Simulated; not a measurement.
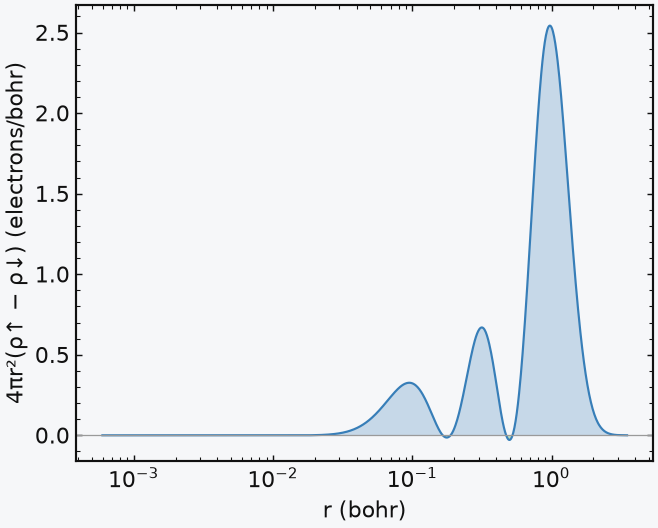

The polonium ion Po⁸⁺; electrons: [Xe] 4f14 5d8 (high spin). Method: scalar-relativistic Kohn-Sham, SCAN, spin-polarised, spherical densities, finite nucleus; computed with the in-house radial solver.

The plot shows the radial spin density.

What does the plot show?

The curve integrates to 2 unpaired electrons, held by 5d (+2). Its largest value, 2.54 electrons/bohr, lies near r = 0.98 bohr. Regions of the opposite sign are negligible.

Timing: the run behind this took 0.31 s (wall time) on one thread (processor not recorded).
